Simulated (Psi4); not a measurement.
**BH2 (boron dihydride): UB3LYP/6-31G(d) (spherical functions)**

Aim: the vertical ionisation energy of BH2 (boron dihydride) at UB3LYP/6-31G* (spherical functions), from 2 runs. 

Program for the calculation: Psi4 1.11.

1 further run of the same task is left out (set aside as unsound or not needed).

### 1 Starting point

BH2 has 3 atoms, charge 0, and is taken as a doublet. SMILES: `[BH2]`. Geometry: relaxed at PBE0-D4/def2-TZVP.

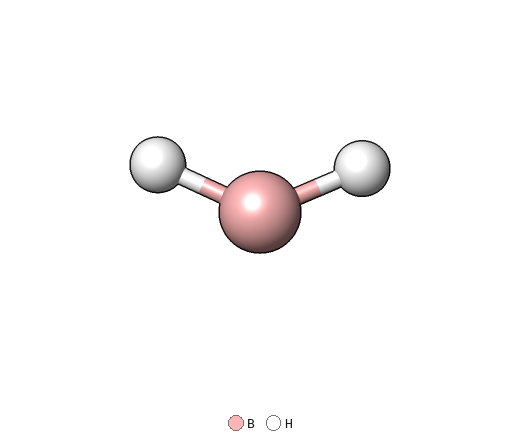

The structure, seen from a chosen angle (boron pink, hydrogen white).

### 2 A single-point energy at UB3LYP/6-31G(d) (spherical functions)

File job.json:

```json
{
 "schema_name": "qcschema_input",
 "schema_version": 1,
 "molecule": {
  "schema_name": "qcschema_molecule",
  "schema_version": 2,
  "symbols": ["B", "H", "H"],
  "geometry": [0.5009097, -0.31683148, 0.24515417, 0.55193231, 1.91792084, 0.51183232, -1.05286091, -1.60108936, -0.75700539],
  "molecular_charge": 0,
  "molecular_multiplicity": 2,
  "fix_symmetry": "c1",
  "fix_com": true,
  "fix_orientation": true
 },
 "driver": "energy",
 "model": {
  "method": "b3lyp",
  "basis": "6-31G*"
 },
 "keywords": {
  "reference": "uks",
  "puream": true,
  "e_convergence": 1e-09,
  "d_convergence": 1e-08,
  "scf_type": "pk",
  "dft_radial_points": 99,
  "dft_spherical_points": 590,
  "maxiter": 100
 }
}
```

Started as:

```
$ psi4 --qcschema job.json -n 1 --memory 2200MB
```

stdout:

```text
[...]
  Running in c1 symmetry.
[...]
  Nuclear repulsion =    4.687773208716163
[...]
  Multiplicity = 2
[...]
  Nalpha       = 4
  Nbeta        = 3
[...]
    Number of basis functions: 18
[...]
   @UKS iter   1:   -25.91826300781506   -4.22393e-01   7.52948e-03 DIIS/ADIIS
[...]
   @UKS iter   9:   -25.93414220756986   -5.08038e-13   2.85669e-09 DIIS
[...]
   @S^2 Observed:                7.509039869E-01
[...]
    Orbital Energies [Eh]
    ---------------------
    Alpha Occupied:
       1A     -6.786803     2A     -0.503149     3A     -0.374086
       4A     -0.204749
    Alpha Virtual:
       5A     -0.075144     6A      0.147231     7A      0.196363
       8A      0.379205     9A      0.395620    10A      0.435455
      11A      0.451260    12A      0.880951    13A      0.932352
      14A      1.234749    15A      1.247654    16A      1.248812
      17A      1.665752    18A      1.679827
    Beta Occupied:
[...]
  @UKS Final Energy:   -25.93414220756986
   => Energetics <=
    Nuclear Repulsion Energy =              4.6877732087161625
    One-Electron Energy =                 -42.9844842944674070
    Two-Electron Energy =                  16.1981910316771547
    DFT Exchange-Correlation Energy =      -3.8356221534957751
    Empirical Dispersion Energy =           0.0000000000000000
    VV10 Nonlocal Energy =                  0.0000000000000000
    Total Energy =                        -25.9341422075698631
[...]
 Multipole Moments:
 ------------------------------------------------------------------------------------
     Multipole            Electronic (a.u.)      Nuclear  (a.u.)        Total (a.u.)
 ------------------------------------------------------------------------------------
 L = 1.  Multiply by 2.5417464519 to convert [e a0] to [Debye]
 Dipole X            :         -2.1200419            2.0036199           -0.1164220
 Dipole Y            :          1.3409638           -1.2673259            0.0736379
 Dipole Z            :         -1.0375775            0.9805978           -0.0569797
 Magnitude           :                                                    0.1490749
[...]
```

The result, in JSON:

```text
{
 "driver": "energy",
 "model": {
  "method": "b3lyp",
  "basis": "6-31G*"
 },
 "success": true,
 "return_result": -25.934142207569863,
 "properties": {
  "calcinfo_nbasis": 18,
  "calcinfo_nmo": 18,
  "calcinfo_nalpha": 4,
  "calcinfo_nbeta": 3,
  "calcinfo_natom": 3,
  "nuclear_repulsion_energy": 4.6877732087161625,
  "return_energy": -25.934142207569863,
  "scf_one_electron_energy": -42.98448429446741,
  "scf_two_electron_energy": 16.198191031677155,
  "scf_xc_energy": -3.835622153495775,
  "scf_dipole_moment": [-0.11642203899031722, 0.07363792517623868, -0.05697972385557115],
  "scf_total_energy": -25.934142207569863,
  "scf_iterations": 9
 }
}
```

It took 13 s on 1 thread of Intel Xeon at 2.50GHz (Skylake/Cascade Lake), shared host; peak memory 0.3 GiB.

### 3 The singlet cation, same level

File calc.py:

```python
import psi4

psi4.set_memory('2200 MB')
psi4.set_num_threads(1)
psi4.core.set_output_file('output.dat', False)

geom = psi4.geometry("""
1 1
B      0.50090970    -0.31683148     0.24515417
H      0.55193231     1.91792084     0.51183232
H     -1.05286091    -1.60108936    -0.75700539
units bohr
symmetry c1
no_reorient
no_com
""")

psi4.set_options({
    'puream': True,
    'e_convergence': 1e-09,
    'd_convergence': 1e-08,
    'scf_type': 'pk',
    'dft_radial_points': 99,
    'dft_spherical_points': 590,
})

E = psi4.energy('b3lyp/6-31G*', molecule=geom)
print('E =', round(E, 9))
```

Started as:

```
$ python calc.py
```

output.dat, shortened:

```text
[...]
  Running in c1 symmetry.
[...]
  Nuclear repulsion =    4.687773208716163
[...]
  Multiplicity = 1
[...]
  Nalpha       = 3
  Nbeta        = 3
[...]
    Number of basis functions: 18
[...]
   @RKS iter   1:   -25.58482980343584   -8.89601e-02   6.73914e-03 DIIS/ADIIS
[...]
   @RKS iter   7:   -25.60002613346790   -2.02860e-12   6.21720e-09 DIIS
[...]
    Orbital Energies [Eh]
    ---------------------
    Doubly Occupied:
       1A     -7.228458     2A     -0.840923     3A     -0.717976
    Virtual:
       4A     -0.453130     5A     -0.408578     6A     -0.135743
       7A     -0.090237     8A      0.078102     9A      0.108114
      10A      0.121916    11A      0.151233    12A      0.578072
      13A      0.613121    14A      0.859469    15A      0.898489
      16A      0.904068    17A      1.312810    18A      1.317895
    Final Occupation by Irrep:
              A
[...]
  @RKS Final Energy:   -25.60002613346790
   => Energetics <=
    Nuclear Repulsion Energy =              4.6877732087161625
    One-Electron Energy =                 -40.4097048593201293
    Two-Electron Energy =                  13.7057654181522324
    DFT Exchange-Correlation Energy =      -3.5838599010161709
    Empirical Dispersion Energy =           0.0000000000000000
    VV10 Nonlocal Energy =                  0.0000000000000000
    Total Energy =                        -25.6000261334679031
[...]
 Multipole Moments:
 ------------------------------------------------------------------------------------
     Multipole            Electronic (a.u.)      Nuclear  (a.u.)        Total (a.u.)
 ------------------------------------------------------------------------------------
 L = 1.  Multiply by 2.5417464519 to convert [e a0] to [Debye]
 Dipole X            :         -1.4347369            2.0036199            0.5688830
 Dipole Y            :          0.9075008           -1.2673259           -0.3598252
 Dipole Z            :         -0.7021759            0.9805978            0.2784219
 Magnitude           :                                                    0.7284372
[...]
```

On the terminal:

```text
E = -25.600026133
```

It took 8.4 s on 1 thread of Intel Xeon at 2.50GHz (Skylake/Cascade Lake), shared host; peak memory 0.3 GiB.

### 4 Summary of results

At UB3LYP/6-31G* (spherical functions):

| quantity | value |
| --- | --- |
| doublet BH2: total energy | -25.93414 Eh |
| doublet BH2: dipole moment | 0.38 D |
| doublet BH2: HOMO energy (highest over α and β) | -5.57 eV |
| doublet BH2: LUMO energy (lowest over α and β) | -2.04 eV |
| doublet BH2: ⟨S²⟩ | 0.751 |
| singlet cation: total energy | -25.60003 Eh |
| singlet cation: HOMO energy | -19.54 eV |
| singlet cation: LUMO energy | -12.33 eV |
| singlet cation: HOMO–LUMO gap | 7.21 eV |
| vertical ionisation energy (to the singlet cation) | 9.092 eV |

What this shows: The vertical ionisation energy comes to 9.09 eV (877 kJ/mol). Only the singlet of the ionised species was computed; a triplet could lie lower.
